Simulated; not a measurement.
## What a change does: single-point calculation on Rh

System: Rh (Fm-3m, 1 atom in the cell).
Method of run A: DFT PBEsol, scalar-relativistic, plane waves, PAW, no spin polarisation.

Text and figures count atoms from 1; the logs count them from 0 in places.

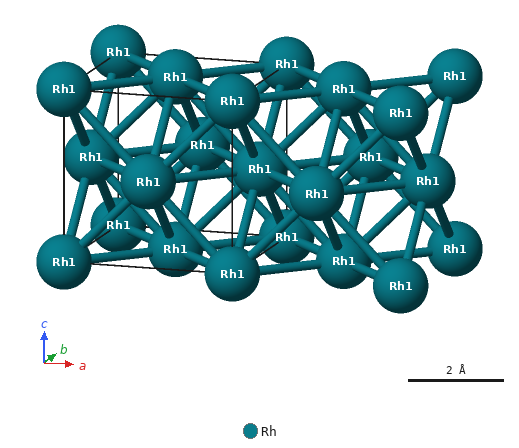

The structure (ball-and-stick view of the cell 4 times as large as that of the calculation, set on its symmetry axes, repeated 2 × 1 × 1, seen slightly off an axis; atoms are numbered from 1 in the order of the input). Near neighbours in the crystal (not all of them lie inside the picture): Rh has 12 Rh at 2.66 Å.

The input, run A:
```yaml
crystal:
  lattice:
    - [0.0, 1.8804530271, 1.8804530271]
    - [1.8804530271, 0.0, 1.8804530271]
    - [1.8804530271, 1.8804530271, 0.0]
  atoms:
    - { symbol: Rh, position: [0.0, 0.0, 0.0] }
basis:
  ecutwfc: 600
  ecutrho_ratio: 5
kpoints:
  mp_grid: { grid: [18, 18, 18] }
hamiltonian:
  xc: pbesol
scf:
  occupations: { method: gaussian, width: 0.05 }
output:
  forces: true
  stress: true
  eigenvalues: true
```

Hardware: 4 threads of an x86-64 CPU, shared host.

Output, shortened to warnings, some set-up lines, iterations and results (run A):
```
Basis set: ecut = 600 eV, 459 PW (Γ), exchange–correlation on 48×48×48 points (8 copies of the dense FFT grid, shifted against one another)
Symmetry: 48 space group operations
k-points: 195 of 5832
Initial density: superposition of atomic densities (neutral atoms: chi_scale 0, normalization atom), corrected by the library's trained network
[...]
SCF iter   1: F=—  HF=-6338.748937 eV  |F-HF|=—  |Δ(HF+E_count)|=         —  Δρ=9.96e-3  dr2=1.04e-2  ethr=1.77e-3  ⟨swp⟩=5.3  Hψ=14512  notcnv=0
SCF iter   2: F=—  HF=-6338.746097 eV  |F-HF|=—  |Δ(HF+E_count)|=   2.84e-3  Δρ=3.71e-3  dr2=1.00e-3  ethr=6.14e-5  ⟨swp⟩=2.8  Hψ=6211  notcnv=0  defer=103
SCF iter   3: F=—  HF=-6338.745806 eV  |F-HF|=—  |Δ(HF+E_count)|=   2.90e-4  Δρ=1.44e-3  dr2=4.64e-5  ethr=5.90e-6  ⟨swp⟩=2.4  Hψ=3607  notcnv=0  defer=103
SCF iter   4: F=—  HF=-6338.745801 eV  |F-HF|=—  |Δ(HF+E_count)|=   5.39e-6  Δρ=1.08e-4  dr2=3.49e-7  ethr=2.73e-7  ⟨swp⟩=2.1  Hψ=4052  notcnv=0  defer=103
SCF iter   5: F=-6338.745801 eV  HF=-6338.745801 eV  |F-HF|=5.82e-9  |Δ(HF+E_count)|=   1.11e-7  Δρ=1.93e-5  dr2=6.54e-9  ethr=2.05e-9  ⟨swp⟩=2.0  Hψ=2730  notcnv=0  defer=103
SCF iter   6: F=-6338.745801 eV  HF=-6338.745801 eV  |F-HF|=4.73e-11  |Δ(HF+E_count)|=   6.44e-9  Δρ=4.00e-6  dr2=3.63e-10  ethr=3.84e-11  ⟨swp⟩=3.4  Hψ=9071  notcnv=0
SCF 1 converged in 6 iterations: F = -6338.745801 eV  dr2 = 3.63e-10
SCF converged after 6 iterations
Free energy (F): -6338.745801 eV
Harris-Foulkes:  -6338.745801 eV  (|F-HF|=4.73e-11)
Internal energy: -6338.744237 eV  (E = F + TS)
E sigma→0 (E₀):  -6338.745019 eV
Entropy (-TS):   -0.001564 eV (-1.564 meV/atom)
Fermi energy:    23.228441 eV
--- Per-component energies (eV) ---
  E_band       = -73.292055
  E_kinetic    = 574.337365
  E_local      = -1522.475190  (includes V_loc(G=0)·N_el)
  E_nonlocal   = 356.198861
  E_hartree    = 534.422619
  E_xc         = -221.096711
  E_vxc        = -278.613346  (∫ρ·V_xc dr)
  E_paw        = -3523.798963  (= ΣΔE_a)
  E_vpaw       = -271.584943  (= ΣTr[D̂ρ^β])
  E_aug_tail   = 0.000047  (compensation charges beyond the density's cutoff)
  E_ewald      = -2536.608464
  E_core_change = 0.276200  (= ΣΔE_core)
  E_smearing   = -0.001564  (= −TS)
  E_closure    = -0.000000  (closes the sum)
  Σ components = -6338.745801   (vs F -6338.745801, Δ=0.00e0)
--- Forces (eV/Å), atoms counted from 1 ---
  atom   1  Rh    -0.00000000     0.00000000     0.00000000
  max |Σ_I F_I| component: 4.72e-32 eV/Å
--- Stress (GPa, compression-positive) ---
        4.576456      -0.000000       0.000000
        0.000000       4.576456      -0.000000
        0.000000       0.000000       4.576456
  P = ⅓ Tr σ = 4.5765 GPa (45.765 kbar)
```

The input of run B differs as follows (lines with − go, lines with + come):
```diff
-    - [0.0, 1.8804530271, 1.8804530271]
-    - [1.8804530271, 0.0, 1.8804530271]
-    - [1.8804530271, 1.8804530271, 0.0]
+    - [0.0, 1.9, 1.9]
+    - [1.9, 0.0, 1.9]
+    - [1.9, 1.9, 0.0]
```

Predict how the results change.

With the same functional and potentials, run B lies 0.39 meV per atom higher. The pressure goes from 4.58 to −4.58 GPa. The volume per atom goes from 13.30 to 13.72 Å³. The cell is scaled evenly with the atoms at fixed fractional positions, so −ΔP/Δ ln V estimates the bulk modulus midway between the two volumes: about 300 GPa. The number of SCF iterations is the same.

Output, shortened to warnings, some set-up lines, iterations and results (run B):
```
Basis set: ecut = 600 eV, 459 PW (Γ), exchange–correlation on 50×50×50 points (8 copies of the dense FFT grid, shifted against one another)
Symmetry: 48 space group operations
k-points: 195 of 5832
Initial density: superposition of atomic densities (neutral atoms: chi_scale 0, normalization atom), corrected by the library's trained network
[...]
SCF iter   1: F=—  HF=-6338.748746 eV  |F-HF|=—  |Δ(HF+E_count)|=         —  Δρ=1.00e-2  dr2=1.13e-2  ethr=1.77e-3  ⟨swp⟩=5.3  Hψ=14379  notcnv=0
SCF iter   2: F=—  HF=-6338.745796 eV  |F-HF|=—  |Δ(HF+E_count)|=   2.95e-3  Δρ=3.88e-3  dr2=1.20e-3  ethr=6.65e-5  ⟨swp⟩=2.7  Hψ=6167  notcnv=0  defer=100
SCF iter   3: F=—  HF=-6338.745434 eV  |F-HF|=—  |Δ(HF+E_count)|=   3.62e-4  Δρ=1.42e-3  dr2=4.82e-5  ethr=7.05e-6  ⟨swp⟩=2.3  Hψ=3555  notcnv=0  defer=100
SCF iter   4: F=—  HF=-6338.745415 eV  |F-HF|=—  |Δ(HF+E_count)|=   1.89e-5  Δρ=1.08e-4  dr2=3.94e-7  ethr=2.84e-7  ⟨swp⟩=2.2  Hψ=4050  notcnv=0  defer=100
SCF iter   5: F=-6338.745415 eV  HF=-6338.745415 eV  |F-HF|=3.28e-9  |Δ(HF+E_count)|=   1.32e-7  Δρ=2.06e-5  dr2=7.70e-9  ethr=2.32e-9  ⟨swp⟩=2.0  Hψ=2796  notcnv=0  defer=100
SCF iter   6: F=-6338.745415 eV  HF=-6338.745415 eV  |F-HF|=3.09e-11  |Δ(HF+E_count)|=   4.02e-9  Δρ=4.16e-6  dr2=3.81e-10  ethr=4.53e-11  ⟨swp⟩=3.4  Hψ=9211  notcnv=0
SCF 1 converged in 6 iterations: F = -6338.745415 eV  dr2 = 3.81e-10
SCF converged after 6 iterations
Free energy (F): -6338.745415 eV
Harris-Foulkes:  -6338.745415 eV  (|F-HF|=3.09e-11)
Internal energy: -6338.743757 eV  (E = F + TS)
E sigma→0 (E₀):  -6338.744586 eV
Entropy (-TS):   -0.001659 eV (-1.659 meV/atom)
Fermi energy:    22.318070 eV
--- Per-component energies (eV) ---
  E_band       = -86.718248
  E_kinetic    = 573.154266
  E_local      = -1560.411397  (includes V_loc(G=0)·N_el)
  E_nonlocal   = 356.195690
  E_hartree    = 546.924683
  E_xc         = -220.621612
  E_vxc        = -277.978136  (∫ρ·V_xc dr)
  E_paw        = -3523.749489  (= ΣΔE_a)
  E_vpaw       = -271.528127  (= ΣTr[D̂ρ^β])
  E_aug_tail   = 0.000043  (compensation charges beyond the density's cutoff)
  E_ewald      = -2510.512139
  E_core_change = 0.276200  (= ΣΔE_core)
  E_smearing   = -0.001659  (= −TS)
  E_closure    = -0.000000  (closes the sum)
  Σ components = -6338.745415   (vs F -6338.745415, Δ=0.00e0)
--- Forces (eV/Å), atoms counted from 1 ---
  atom   1  Rh    -0.00000000     0.00000000     0.00000000
  max |Σ_I F_I| component: 3.70e-32 eV/Å
--- Stress (GPa, compression-positive) ---
       -4.582081       0.000000       0.000000
       -0.000000      -4.582081       0.000000
        0.000000       0.000000      -4.582081
  P = ⅓ Tr σ = -4.5821 GPa (-45.821 kbar)
```

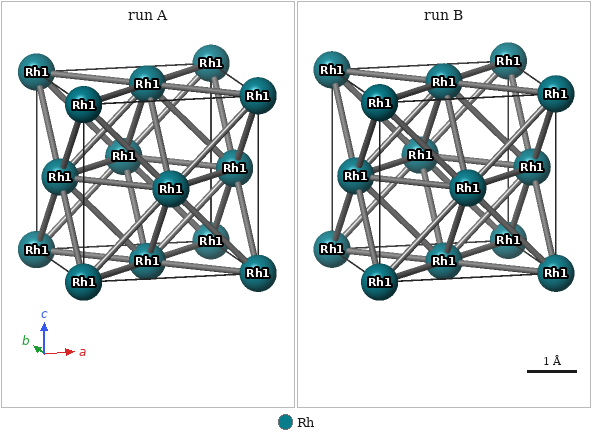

The two input geometries at one scale (ball-and-stick view of the cell 4 times as large as that of the calculation, set on its symmetry axes, seen slightly off an axis). No atom moves by more than 0.005 Å relative to the cell. The drawn cell changes as follows: a = b = c 3.761 → 3.800 Å (+1.0 %); the volume changes by +3.2 %. Among the contacts that change: Rh1–Rh1 2.659 → 2.687 Å.

The two runs side by side:

| quantity | run A | run B |
| --- | --- | --- |
| outcome | converged | converged |
| free energy per atom (eV) | −6338.7458 | −6338.7454 |
| energy per atom, smearing taken to zero (eV) | −6338.7450 | −6338.7446 |
| pressure (GPa) | 4.58 | −4.58 |
| volume per atom (Å³) | 13.30 | 13.72 |
| largest force (eV/Å) | 0.000 | 0.000 |
| SCF iterations | 6 | 6 |
| irreducible k-points | 195 | 195 |
| plane waves at Γ | 459 | 459 |
| wall time (shared host) | 1.1 s | 1.1 s |
